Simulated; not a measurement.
# MnNbMo: geometry relaxation (part 1 of 2)

MnNbMo (P4/nmm, 6 atoms in the cell), computed with DFT PBE, scalar-relativistic, plane waves, PAW, no spin polarisation.

The structure was made by swapping elements on the sites of another compound; it need not be a known phase. It belongs to a series of runs on one base structure; here: matlockite type (P4/nmm, No. 129). Figures and captions count atoms from 1; the log counts them from 0 in places.

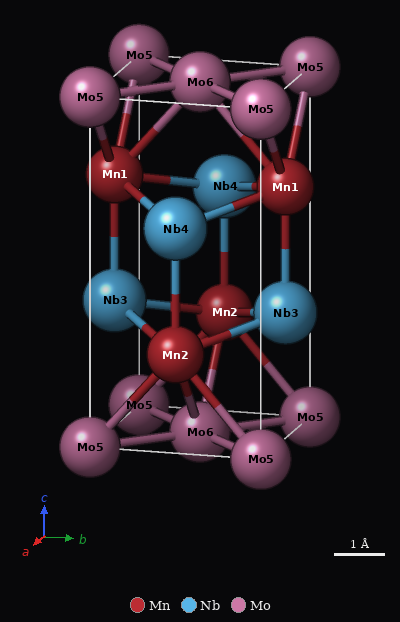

**Figure 1.** The starting structure (ball-and-stick view of the cell of the calculation, seen slightly off an axis; atoms are numbered from 1 in the order of the input). An atom can appear more than once, as a periodic image. Near neighbours in the periodic cell (some may lie outside the picture): Mn has 4 Mo at 2.71 Å and 5 Nb at 2.58 to 2.61 Å; Nb has 5 Mn at 2.58 to 2.61 Å; Mo has 4 Mn at 2.71 Å and 4 Mo at 2.52 Å.

**Input file**
```yaml
crystal:
  lattice:
    - [3.5657373567, 0.0, 0.0]
    - [0.0, 3.5657373567, 0.0]
    - [0.0, 0.0, 7.2479079263]
  atoms:
    - { symbol: Mn, position: [0.5, 0.0, 0.7181740201] }
    - { symbol: Mn, position: [0.0, 0.5, 0.2818259799] }
    - { symbol: Nb, position: [0.5, 0.0, 0.3586151322] }
    - { symbol: Nb, position: [0.0, 0.5, 0.6413848678] }
    - { symbol: Mo, position: [0.0, 0.0, 0.0] }
    - { symbol: Mo, position: [0.5, 0.5, 0.0] }
basis:
  ecutwfc: 420
kpoints:
  mp_grid: { grid: [10, 10, 6] }
hamiltonian:
  xc: pbe
scf:
  occupations: { method: gaussian, width: 0.1 }
output:
  forces: true
  stress: true
  eigenvalues: true
relax:
  adjacent_minimum: "off"
  f_tol: 0.01
  max_steps: 80
  cell: { stress_tol: 0.05 }
```

Launch command:
```bash
dft run input.yaml --threads 1 --pin off --max-ram 2560MiB --backend cpu --events-out ev --progress --plain --runs-dir out
```

**Log**
```
Engine: dft, aarch64-unknown-linux-gnu
Pseudopotentials: kind: paw
Pseudopotential: Mn, paw, valence charge 15, recommended cutoff 420 eV (normal), Mn.paw
Pseudopotential: Nb, paw, valence charge 13, recommended cutoff 420 eV (normal), Nb.paw
Pseudopotential: Mo, paw, valence charge 14, recommended cutoff 420 eV (normal), Mo.paw
Functional definition: PBE
  parameter kappa = 0.804
  parameter beta = 0.06672455060314922
  exchange = pbe_x(kappa = kappa, mu = beta*pi^2/3)
  correlation = pbe_c(beta = beta)
Crystal: 6 atoms, lattice volume = 92.153 Å³
Basis set: ecut = 420 eV, 1797 PW (Γ), exchange–correlation on 48×48×100 points (8 copies of the dense FFT grid, shifted against one another)
Bands: 51, of which v1, the nominal top of the filled ones, is band 42 counted from 1 (41 counted from 0)
Symmetry: 16 space group operations
Space group: P4/nmm (ITA 129), of the structure as read, at distance tolerance 4.5e-5 Å
k-points: 84 of 600
Non-local potential: Mn, projectors of the file, l = 0: 3, l = 1: 2, l = 2: 3, l = 3: 1
Non-local potential: Nb, projectors of the file, l = 0: 3, l = 1: 2, l = 2: 2, l = 3: 1
Non-local potential: Mo, projectors of the file, l = 0: 3, l = 1: 2, l = 2: 2, l = 3: 1
PAW form: soft (Blöchl's): semilocal exchange-correlation on the pseudo side does not see the compensation charge
PAW one-centre angular grid: Mn, 590 points (default); XC on 64 Gauss nodes
PAW one-centre angular grid: Nb, 590 points (default); XC on 64 Gauss nodes
PAW one-centre angular grid: Mo, 590 points (default); XC on 64 Gauss nodes
Initial density: superposition of atomic densities (neutral atoms: chi_scale 0, normalization atom), corrected by the library's trained network
Initial wavefunctions: pseudopotential atomic-orbital guess
Functional: x = pbe(κ = 0.804, μ = 0.2195149727645171), c = pbe(β = 0.06672455060314922)
SCF iter   1: F=—  HF=-26812.880373 eV  |F-HF|=—  |Δ(HF+E_count)|=         —  Δρ=1.28e-2  dr2=4.52e-1  ethr=1.77e-3  ⟨swp⟩=4.5  Hψ=13769  notcnv=0
preconditioner: auto → Kerker (q_TF=auto, 2.686 Å⁻¹)  [metal: Δε(μ)=0.021 eV  Ē_g=3.692 eV  σ=0.100 eV  W_gap=0.12  n_scr=38 (ndim 8)  ℏωp=23.2 eV  f_vac=0.000  D(μ)=5.60/eV (n_scr^D=54)]
SCF iter   2: F=—  HF=-26812.861274 eV  |F-HF|=—  |Δ(HF+E_count)|=   1.91e-2  Δρ=6.64e-3  dr2=1.48e-1  ethr=5.38e-4  ⟨swp⟩=1.0  Hψ=4956  notcnv=0  defer=1
SCF iter   3: F=—  HF=-26812.850944 eV  |F-HF|=—  |Δ(HF+E_count)|=   1.03e-2  Δρ=7.28e-4  dr2=2.06e-3  ethr=1.76e-4  ⟨swp⟩=1.5  Hψ=4250  notcnv=0  defer=1
SCF iter   4: F=—  HF=-26812.850715 eV  |F-HF|=—  |Δ(HF+E_count)|=   2.29e-4  Δρ=2.41e-4  dr2=5.66e-5  ethr=2.45e-6  ⟨swp⟩=2.0  Hψ=5396  notcnv=0  defer=1
SCF iter   5: F=—  HF=-26812.850881 eV  |F-HF|=—  |Δ(HF+E_count)|=   1.66e-4  Δρ=1.17e-4  dr2=7.86e-6  ethr=6.73e-8  ⟨swp⟩=2.1  Hψ=7282  notcnv=0  defer=34
SCF iter   6: F=—  HF=-26812.850879 eV  |F-HF|=—  |Δ(HF+E_count)|=   1.36e-6  Δρ=3.69e-5  dr2=7.07e-7  ethr=9.35e-9  ⟨swp⟩=2.1  Hψ=7050  notcnv=0  defer=35
SCF iter   7: F=—  HF=-26812.850879 eV  |F-HF|=—  |Δ(HF+E_count)|=   9.27e-8  Δρ=1.54e-5  dr2=2.23e-7  ethr=1.19e-10  ⟨swp⟩=9.1  Hψ=18194  notcnv=0
SCF iter   8: F=-26812.850879 eV  HF=-26812.850879 eV  |F-HF|=2.47e-9  |Δ(HF+E_count)|=   8.16e-9  Δρ=1.79e-6  dr2=4.30e-9  ethr=1.19e-10  ⟨swp⟩=3.3  Hψ=11979  notcnv=0
SCF 1 converged in 8 iterations: F = -26812.850879 eV  dr2 = 4.30e-9
  greatest PAW one-centre occupation: 1.000 electrons in one spin orbital (limit 2), on the Mn atom at site 1 (counted from 0), in its partial waves of l = 0
relax step   1: F+E_penalty+E_count = -26812.85087927 eV  Δ(F+E_penalty+E_count) = +0.000e0 eV  max|allowed force component| = 6.532e-2 eV/Å  Δτ_max = 0.0000 Å  P = +0.352 GPa  Ω = 92.153 Å³  (8 SCF iters, dr2 threshold 1.00e-7 eV, accepted)
Crystal: 6 atoms, lattice volume = 92.438 Å³
Initial density: handed on by an earlier stage of this run
Initial wavefunctions: those handed on with the density
iter 1 solved again at ethr=3.68e-6 eV; its pass at ethr=3.10e-3 eV (dr2=3.09e-3 eV) is discarded
SCF iter   1: F=—  HF=-26812.851027 eV  |F-HF|=—  |Δ(HF+E_count)|=         —  Δρ=1.83e-3  dr2=3.13e-3  ethr=3.68e-6  ⟨swp⟩=2.2  Hψ=16696  notcnv=0
preconditioner: auto → Kerker (q_TF=auto, 2.685 Å⁻¹)  [metal: Δε(μ)=0.013 eV  Ē_g=3.673 eV  σ=0.100 eV  W_gap=0.07  n_scr=38 (ndim 8)  ℏωp=23.2 eV  f_vac=0.000  D(μ)=5.66/eV (n_scr^D=54)]
SCF iter   2: F=—  HF=-26812.850914 eV  |F-HF|=—  |Δ(HF+E_count)|=   1.13e-4  Δρ=9.67e-4  dr2=8.71e-4  ethr=3.68e-6  ⟨swp⟩=1.0  Hψ=4284  notcnv=0
SCF iter   3: F=—  HF=-26812.850862 eV  |F-HF|=—  |Δ(HF+E_count)|=   5.23e-5  Δρ=1.16e-4  dr2=1.24e-5  ethr=1.04e-6  ⟨swp⟩=1.2  Hψ=4301  notcnv=0
SCF iter   4: F=—  HF=-26812.851031 eV  |F-HF|=—  |Δ(HF+E_count)|=   1.70e-4  Δρ=4.18e-5  dr2=1.16e-6  ethr=1.48e-8  ⟨swp⟩=2.2  Hψ=6395  notcnv=0
iter 5 did not close the SCF: its close was put off for the readings that it lacked (scf_convergence_deferred on its scf_iter line)
SCF iter   5: F=-26812.851031 eV  HF=-26812.851031 eV  |F-HF|=4.11e-8  |Δ(HF+E_count)|=   9.52e-8  Δρ=7.64e-6  dr2=6.21e-8  ethr=1.38e-9  ⟨swp⟩=2.2  Hψ=6451  notcnv=0
SCF iter   6: F=-26812.851031 eV  HF=-26812.851031 eV  |F-HF|=1.94e-8  |Δ(HF+E_count)|=   5.12e-9  Δρ=4.74e-6  dr2=2.26e-8  ethr=7.39e-11  ⟨swp⟩=2.2  Hψ=13076  notcnv=0
SCF 2 converged in 6 iterations: F = -26812.851031 eV  dr2 = 2.26e-8
relax step   2: F+E_penalty+E_count = -26812.85103128 eV  Δ(F+E_penalty+E_count) = -1.520e-4 eV  max|allowed force component| = 4.901e-2 eV/Å  Δτ_max = 0.0104 Å  P = -0.298 GPa  Ω = 92.438 Å³  energy of the carried Pulay correction = -7.049e-5 eV  (6 SCF iters, dr2 threshold 5.32e-7 eV, accepted)
Crystal: 6 atoms, lattice volume = 92.353 Å³
iter 1 solved again at ethr=9.10e-7 eV; its pass at ethr=3.10e-3 eV (dr2=7.65e-4 eV) is discarded
SCF iter   1: F=—  HF=-26812.851496 eV  |F-HF|=—  |Δ(HF+E_count)|=         —  Δρ=8.44e-4  dr2=7.41e-4  ethr=9.10e-7  ⟨swp⟩=2.1  Hψ=18403  notcnv=0
preconditioner: auto → Kerker (q_TF=auto, 2.686 Å⁻¹)  [metal: Δε(μ)=0.022 eV  Ē_g=3.678 eV  σ=0.100 eV  W_gap=0.12  n_scr=38 (ndim 8)  ℏωp=23.2 eV  f_vac=0.000  D(μ)=5.67/eV (n_scr^D=54)]
SCF iter   2: F=—  HF=-26812.851469 eV  |F-HF|=—  |Δ(HF+E_count)|=   2.77e-5  Δρ=4.60e-4  dr2=2.39e-4  ethr=8.83e-7  ⟨swp⟩=1.0  Hψ=4284  notcnv=0
SCF iter   3: F=—  HF=-26812.851619 eV  |F-HF|=—  |Δ(HF+E_count)|=   1.50e-4  Δρ=6.61e-5  dr2=6.99e-6  ethr=2.85e-7  ⟨swp⟩=1.0  Hψ=4286  notcnv=0
SCF iter   4: F=—  HF=-26812.851617 eV  |F-HF|=—  |Δ(HF+E_count)|=   1.34e-6  Δρ=2.27e-5  dr2=7.83e-7  ethr=8.32e-9  ⟨swp⟩=1.4  Hψ=4417  notcnv=0
iter 5 did not close the SCF: its close was put off for the readings that it lacked (scf_convergence_deferred on its scf_iter line)
SCF iter   5: F=-26812.851617 eV  HF=-26812.851617 eV  |F-HF|=1.99e-8  |Δ(HF+E_count)|=   1.28e-7  Δρ=7.63e-6  dr2=3.75e-8  ethr=9.32e-10  ⟨swp⟩=2.0  Hψ=7673  notcnv=0
SCF iter   6: F=-26812.851617 eV  HF=-26812.851617 eV  |F-HF|=6.89e-9  |Δ(HF+E_count)|=   3.23e-9  Δρ=3.01e-6  dr2=8.07e-9  ethr=4.47e-11  ⟨swp⟩=2.0  Hψ=12860  notcnv=0
SCF 3 converged in 6 iterations: F = -26812.851617 eV  dr2 = 8.07e-9
relax step   3: F+E_penalty+E_count = -26812.85161708 eV  Δ(F+E_penalty+E_count) = -5.858e-4 eV  max|allowed force component| = 1.268e-2 eV/Å  Δτ_max = 0.0059 Å  P = -0.112 GPa  Ω = 92.353 Å³  energy of the carried Pulay correction = -4.947e-5 eV  (6 SCF iters, dr2 threshold 4.64e-7 eV, accepted)
Crystal: 6 atoms, lattice volume = 92.278 Å³
iter 1 solved again at ethr=2.16e-7 eV; its pass at ethr=3.10e-3 eV (dr2=1.82e-4 eV) is discarded
SCF iter   1: F=—  HF=-26812.851501 eV  |F-HF|=—  |Δ(HF+E_count)|=         —  Δρ=3.59e-4  dr2=1.79e-4  ethr=2.16e-7  ⟨swp⟩=2.6  Hψ=18313  notcnv=0
preconditioner: auto → Kerker (q_TF=auto, 2.686 Å⁻¹)  [metal: Δε(μ)=0.024 eV  Ē_g=3.682 eV  σ=0.100 eV  W_gap=0.13  n_scr=38 (ndim 8)  ℏωp=23.2 eV  f_vac=0.000  D(μ)=5.65/eV (n_scr^D=54)]
SCF iter   2: F=—  HF=-26812.851498 eV  |F-HF|=—  |Δ(HF+E_count)|=   3.16e-6  Δρ=1.71e-4  dr2=4.54e-5  ethr=2.13e-7  ⟨swp⟩=1.0  Hψ=4284  notcnv=0
SCF iter   3: F=—  HF=-26812.851664 eV  |F-HF|=—  |Δ(HF+E_count)|=   1.66e-4  Δρ=2.53e-5  dr2=9.94e-7  ethr=5.40e-8  ⟨swp⟩=1.0  Hψ=4286  notcnv=0
SCF iter   4: F=—  HF=-26812.851664 eV  |F-HF|=—  |Δ(HF+E_count)|=   1.08e-7  Δρ=8.26e-6  dr2=5.23e-8  ethr=1.18e-9  ⟨swp⟩=1.2  Hψ=4346  notcnv=0
iter 5 did not close the SCF: its close was put off for the readings that it lacked (scf_convergence_deferred on its scf_iter line)
SCF iter   5: F=-26812.851664 eV  HF=-26812.851664 eV  |F-HF|=1.85e-9  |Δ(HF+E_count)|=   7.89e-9  Δρ=1.99e-6  dr2=2.67e-9  ethr=6.22e-11  ⟨swp⟩=2.0  Hψ=7608  notcnv=0
SCF iter   6: F=-26812.851664 eV  HF=-26812.851664 eV  |F-HF|=6.40e-10  |Δ(HF+E_count)|=  3.42e-10  Δρ=9.56e-7  dr2=8.75e-10  ethr=3.17e-12  ⟨swp⟩=2.0  Hψ=12319  notcnv=0
SCF 4 converged in 6 iterations: F = -26812.851664 eV  dr2 = 8.75e-10
relax step   4: F+E_penalty+E_count = -26812.85166368 eV  Δ(F+E_penalty+E_count) = -4.659e-5 eV  max|allowed force component| = 6.259e-3 eV/Å  Δτ_max = 0.0013 Å  P = +0.068 GPa  Ω = 92.278 Å³  energy of the carried Pulay correction = -3.096e-5 eV  (6 SCF iters, dr2 threshold 4.58e-8 eV, accepted)
Crystal: 6 atoms, lattice volume = 92.325 Å³
iter 1 solved again at ethr=4.57e-7 eV; its pass at ethr=3.10e-3 eV (dr2=3.84e-4 eV) is discarded
SCF iter   1: F=—  HF=-26812.851517 eV  |F-HF|=—  |Δ(HF+E_count)|=         —  Δρ=2.81e-4  dr2=3.82e-4  ethr=4.57e-7  ⟨swp⟩=1.0  Hψ=14533  notcnv=0
preconditioner: auto → Kerker (q_TF=auto, 2.686 Å⁻¹)  [metal: Δε(μ)=0.028 eV  Ē_g=3.681 eV  σ=0.100 eV  W_gap=0.15  n_scr=38 (ndim 8)  ℏωp=23.2 eV  f_vac=0.000  D(μ)=5.65/eV (n_scr^D=54)]
SCF iter   2: F=—  HF=-26812.851502 eV  |F-HF|=—  |Δ(HF+E_count)|=   1.43e-5  Δρ=1.50e-4  dr2=1.26e-4  ethr=4.55e-7  ⟨swp⟩=1.0  Hψ=4285  notcnv=0
SCF iter   3: F=—  HF=-26812.851491 eV  |F-HF|=—  |Δ(HF+E_count)|=   1.16e-5  Δρ=2.03e-5  dr2=1.35e-6  ethr=1.50e-7  ⟨swp⟩=1.4  Hψ=4345  notcnv=0
SCF iter   4: F=—  HF=-26812.851659 eV  |F-HF|=—  |Δ(HF+E_count)|=   1.68e-4  Δρ=8.67e-6  dr2=8.47e-8  ethr=1.61e-9  ⟨swp⟩=2.0  Hψ=5743  notcnv=0
iter 5 did not close the SCF: its close was put off for the readings that it lacked (scf_convergence_deferred on its scf_iter line)
SCF iter   5: F=-26812.851659 eV  HF=-26812.851659 eV  |F-HF|=5.25e-9  |Δ(HF+E_count)|=   8.34e-9  Δρ=2.28e-6  dr2=7.14e-9  ethr=1.01e-10  ⟨swp⟩=2.1  Hψ=4966  notcnv=0
SCF iter   6: F=-26812.851659 eV  HF=-26812.851659 eV  |F-HF|=1.35e-10  |Δ(HF+E_count)|=   1.07e-9  Δρ=5.61e-7  dr2=3.15e-10  ethr=8.50e-12  ⟨swp⟩=2.4  Hψ=13839  notcnv=0
SCF 5 converged in 6 iterations: F = -26812.851659 eV  dr2 = 3.15e-10
relax step   5: F+E_penalty+E_count = -26812.85165900 eV  Δ(F+E_penalty+E_count) = +4.674e-6 eV  max|allowed force component| = 3.599e-3 eV/Å  Δτ_max = 0.0008 Å  P = -0.030 GPa  Ω = 92.325 Å³  energy of the carried Pulay correction = -4.242e-5 eV  (6 SCF iters, dr2 threshold 1.37e-8 eV, accepted)
Initial wavefunctions: pseudopotential atomic-orbital guess (no wavefunctions were taken with the density)
iter 1 solved again at ethr=1.78e-7 eV; its pass at ethr=3.10e-3 eV (dr2=1.49e-4 eV) is discarded
SCF iter   1: F=—  HF=-26812.851523 eV  |F-HF|=—  |Δ(HF+E_count)|=         —  Δρ=3.80e-5  dr2=3.03e-8  ethr=1.78e-7  ⟨swp⟩=3.0  Hψ=25391  notcnv=0
eigensolver tolerance schedule: the retry pair's looser diagonalisation over-reported the residual by 4925.70 of it (diagonalisation noise at 0.39 of the residual, at the tolerance the schedule requests for it); recorded, not acted on — ethr = c·dr2/N_el stays at c = 1.0e-1
preconditioner: auto → Kerker (q_TF=auto, 2.686 Å⁻¹)  [metal: Δε(μ)=0.026 eV  Ē_g=3.680 eV  σ=0.100 eV  W_gap=0.14  n_scr=38 (ndim 8)  ℏωp=23.2 eV  f_vac=0.000  D(μ)=5.65/eV (n_scr^D=54)]
SCF iter   2: F=—  HF=-26812.851697 eV  |F-HF|=—  |Δ(HF+E_count)|=   1.74e-4  Δρ=1.93e-5  dr2=7.75e-9  ethr=3.61e-11  ⟨swp⟩=2.9  Hψ=8797  notcnv=0
SCF iter   3: F=—  HF=-26812.851698 eV  |F-HF|=—  |Δ(HF+E_count)|=   7.33e-7  Δρ=9.57e-7  dr2=1.58e-10  ethr=9.22e-12  ⟨swp⟩=1.0  Hψ=4284  notcnv=0
iter 4 did not close the SCF: its close was put off for the readings that it lacked (scf_convergence_deferred on its scf_iter line)
SCF iter   4: F=-26812.851698 eV  HF=-26812.851698 eV  |F-HF|=1.46e-11  |Δ(HF+E_count)|=   1.08e-9  Δρ=2.13e-7  dr2=2.79e-11  ethr=1.00e-12  ⟨swp⟩=1.0  Hψ=4284  notcnv=0
iter 5 did not close the SCF: its close was put off for the readings that it lacked (scf_convergence_deferred on its scf_iter line)
SCF iter   5: F=-26812.851698 eV  HF=-26812.851698 eV  |F-HF|=3.64e-12  |Δ(HF+E_count)|=  1.09e-11  Δρ=1.19e-7  dr2=1.04e-11  ethr=1.00e-12  ⟨swp⟩=1.0  Hψ=4284  notcnv=0
iter 6 did not close the SCF: its close was put off for the readings that it lacked (scf_convergence_deferred on its scf_iter line)
SCF iter   6: F=-26812.851698 eV  HF=-26812.851698 eV  |F-HF|=7.28e-12  |Δ(HF+E_count)|=  1.09e-11  Δρ=2.28e-8  dr2=4.23e-13  ethr=1.00e-12  ⟨swp⟩=1.0  Hψ=4284  notcnv=0
iter 7 did not close the SCF: its close was put off for the readings that it lacked (scf_convergence_deferred on its scf_iter line)
SCF iter   7: F=-26812.851698 eV  HF=-26812.851698 eV  |F-HF|=3.64e-12  |Δ(HF+E_count)|=  7.28e-12  Δρ=8.83e-9  dr2=6.77e-14  ethr=1.00e-12  ⟨swp⟩=1.0  Hψ=4284  notcnv=0
SCF iter   8: F=-26812.851698 eV  HF=-26812.851698 eV  |F-HF|=3.64e-12  |Δ(HF+E_count)|=  3.64e-12  Δρ=4.01e-9  dr2=4.47e-15  ethr=1.00e-12  ⟨swp⟩=2.0  Hψ=9064  notcnv=0
SCF 6 converged in 8 iterations: F = -26812.851698 eV  dr2 = 4.47e-15
relax step   6: F+E_penalty+E_count = -26812.85169790 eV  Δ(F+E_penalty+E_count) = -3.890e-5 eV  max|allowed force component| = 3.597e-3 eV/Å  Δτ_max = 0.0000 Å  P = -0.030 GPa  Ω = 92.325 Å³  stress off target by 4.86e-2 GPa  SCF on the basis re-selected at this cell (its energy is not comparable with the rows above)  (8 SCF iters)
```

Time and hardware: the PBE cell relaxation behind this (6 atoms in its input) took 2.5 min on one thread of Arm Neoverse V2, with a peak memory of 0.58 GiB. The host was shared with other jobs. The program was a development build.
